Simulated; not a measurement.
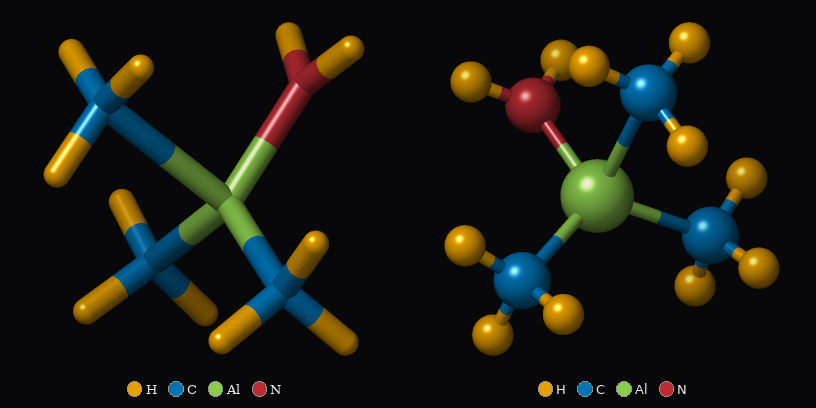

Two views of one molecule.

The species is neutral and a spin doublet. The computed structure is the end point of a PBE0-D4/def2-TZVP optimisation.

> Count the atoms of each element.

C3H11AlN, 16 atoms: 3 carbon, 11 hydrogen, 1 aluminium and 1 nitrogen.

> Give the symmetry (Schoenflies symbol).

Cs.

> How many atoms are distinct by symmetry?

10: 2 H, 1 C, 1 Al, 2 C, 1 N, 1 H, 2 H, 2 H, 2 H, 2 H.

> How many bonds of each kind are drawn?

9 C–H, 3 C–Al, 2 N–H, 1 Al–N. Sticks follow a distance rule.

The parts below concern this one geometry. Atoms keep their numbers from picture to picture.

Shape

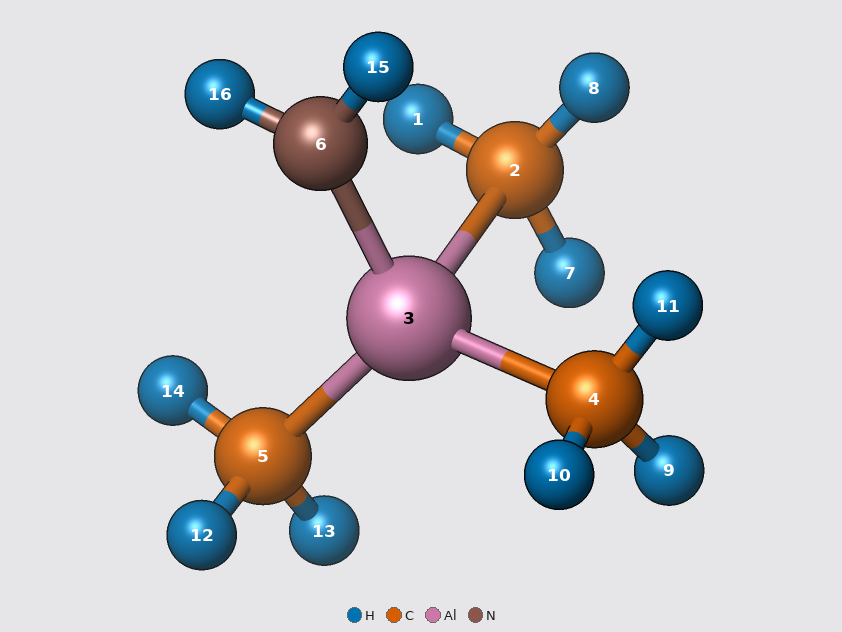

The atoms are numbered.

Which atoms are bonded, and how long are the bonds?

| bond | length (Å) |
| --- | --- |
| H1–C2 | 1.083 |
| C2–Al3 | 2.256 |
| C2–H7 | 1.089 |
| C2–H8 | 1.083 |
| Al3–C4 | 1.967 |
| Al3–C5 | 1.967 |
| Al3–N6 | 1.819 |
| C4–H9 | 1.095 |
| C4–H10 | 1.095 |
| C4–H11 | 1.094 |
| C5–H12 | 1.095 |
| C5–H13 | 1.095 |
| C5–H14 | 1.094 |
| N6–H15 | 1.010 |
| N6–H16 | 1.010 |

Charges

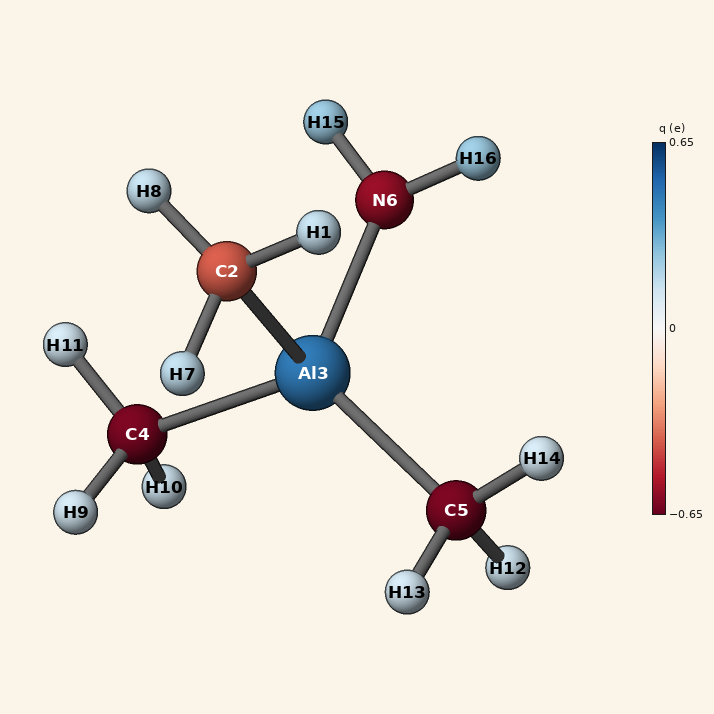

Atoms are coloured by their Mulliken charges. Level of theory: UKS PBE0-D4/def2-TZVP.

> Which atom carries the highest charge (most positive or least negative)?

Al3 (0.46 e).

> And the lowest?

C4, C5 (−0.61 e).

List the Mulliken charges.

```
atom  value (e)
  H1       0.15
  C2      −0.39
 Al3       0.46
  C4      −0.61
  C5      −0.61
  N6      −0.56
  H7       0.17
  H8       0.15
  H9       0.13
 H10       0.13
 H11       0.12
 H12       0.13
 H13       0.13
 H14       0.12
 H15       0.23
 H16       0.23
```

Vibrations

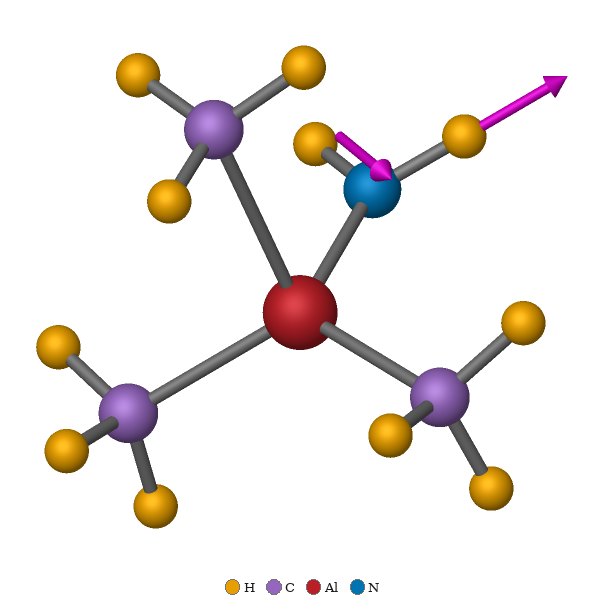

The arrows show one normal mode. Harmonic vibrations computed with UKS PBE0-D4/def2-TZVP at a stationary point of the same level.

> What kind of motion is it?

Mostly out-of-phase stretching of 2 N–H bonds.

> At what wavenumber does it lie?

3672 cm⁻¹; it is mode 42 of 42 counted from the lowest.

Electronic properties

Method: UKS BHLYP-D4/def2-TZVPP.

Computed properties:

- ⟨S²⟩ of the determinant: 0.762
- dispersion correction: −35.1 kJ/mol

Dipole moment

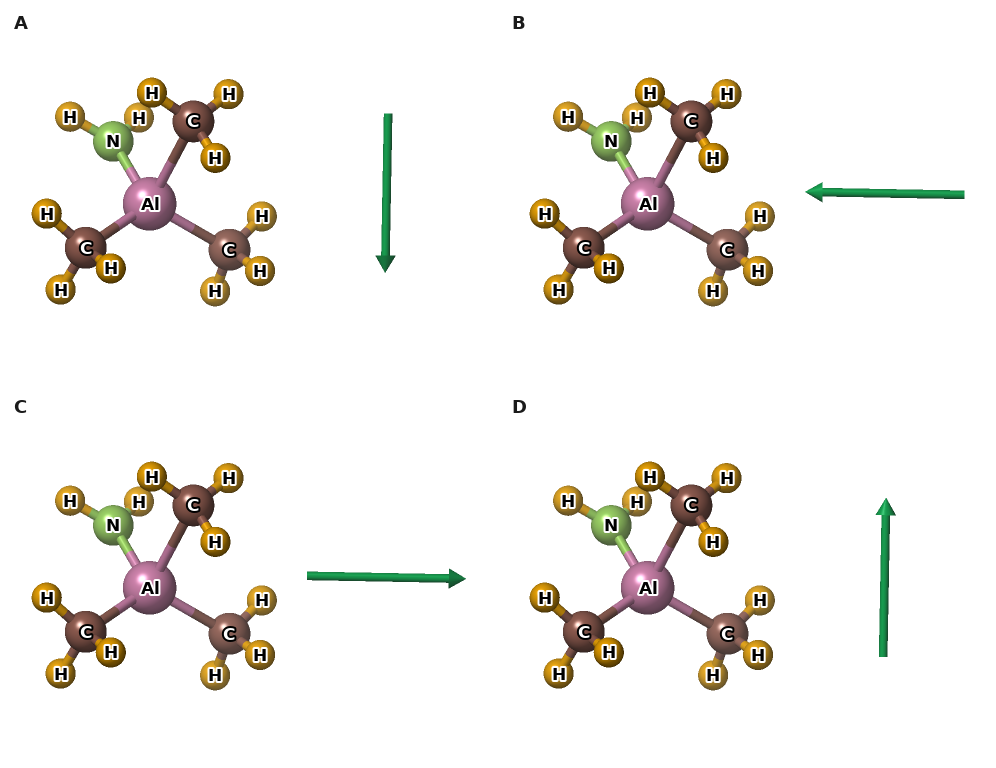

The same molecule four times, each with an arrow. Properties computed with UKS PBE0-D4/def2-TZVP.

> Which arrow points along the dipole moment, from the negative to the positive end?

D. The dipole moment is 2.13 D.

Mulliken values depend strongly on the basis set and can even reverse the polarity of a bond.

Wall-clock times with 16 atoms in the input: BHLYP-D4/def2-TZVPP, 4.1 s; PBE0-D4/def2-TZVP, 78 s; PBE0-D4/def2-TZVP vibrational analysis, 1.7 min. They ran on one NVIDIA H100 GPU, with 4 threads of AMD EPYC 7R13. Launch command: `dft run in.yaml --threads 4 --pin off --events-out ev --progress --plain --max-ram 41984MiB --backend cuda --devices 0, --max-vram 37GiB`. The times give a sense of scale, and aren't a controlled comparison. The hosts and some GPUs were shared, so the times are rough. The program was a development build.
